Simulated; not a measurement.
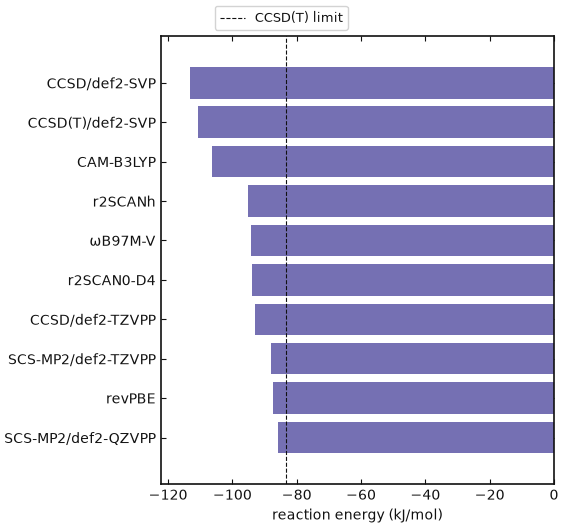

Electronic reaction energy of BNH₄SeO (NB(O)[SeH]) + HF (F) → BNH₃OF (NB(O)F) + H₂Se ([SeH2]) (SMILES in brackets) at several levels (functionals in def2-TZVPP unless a basis is named), isolated molecules at PBE0-D4 triple-zeta geometries, minima by their frequencies, no zero-point or thermal terms. The line is frozen-core CCSD(T) at the basis limit (MP2 extrapolated from triple and quadruple zeta, plus CCSD(T) less MP2 in a smaller set). No dispersion term is added to CAM-B3LYP, r2SCANh and revPBE. The distance of CCSD/def2-SVP, CCSD(T)/def2-SVP, CCSD/def2-TZVPP, SCS-MP2/def2-TZVPP and SCS-MP2/def2-QZVPP to the limit includes basis error. The limit lies 5.2 kJ/mol from CCSD(T)/def2-TZVPP, so the line itself is uncertain by a part of that.

Which level comes closest to the line (CCSD(T) limit), and which misses most?

Answer. Closest SCS-MP2/def2-QZVPP (−85.7 kJ/mol), against −83.4 kJ/mol; farthest CCSD/def2-SVP (−113.3 kJ/mol).

What range do the values span, the line included?

Answer. From −113.3 kJ/mol (CCSD/def2-SVP) to −83.4 kJ/mol (CCSD(T) limit).

Note: no scalar relativity up to krypton; outer-core shells are correlated without core-valence functions, which makes the correlated values less sure.
